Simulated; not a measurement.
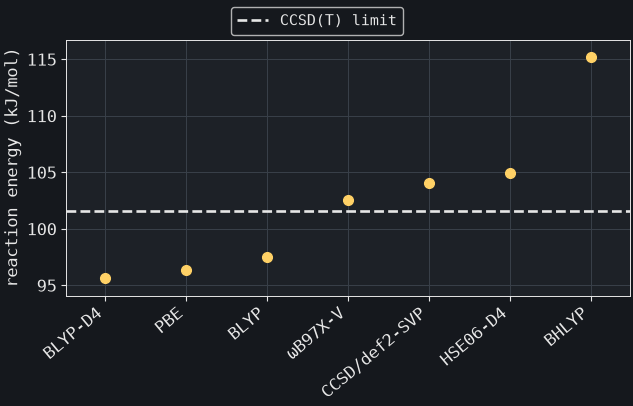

Electronic reaction energy of B₂NH₄OCl (BOB(N)Cl) + GaH₂Br ([GaH2][Br]) → BNH₂BrCl (NB(Cl)Br) + GaBH₄O (B[O][GaH2]) (SMILES in brackets) at several levels (functionals in def2-TZVPP unless a basis is named), isolated molecules at PBE0-D4 triple-zeta geometries, minima by their frequencies, no zero-point or thermal terms. The line is frozen-core CCSD(T) at the basis limit (MP2 extrapolated from triple and quadruple zeta, plus CCSD(T) less MP2 in a smaller set). No dispersion term is added to PBE, BLYP and BHLYP. The distance of CCSD/def2-SVP to the limit includes basis error.

**What range do the values span, the line included?**

From 95.7 kJ/mol (BLYP-D4) to 115.2 kJ/mol (BHLYP).

**Which level comes closest to the line (CCSD(T) limit), and which misses most?**

Closest ωB97X-V (102.6 kJ/mol), against 101.6 kJ/mol; farthest BHLYP (115.2 kJ/mol).

Caveats: no scalar relativity up to krypton; outer-core shells are correlated without core-valence functions, which makes the correlated values less sure; one conformer of each flexible molecule.
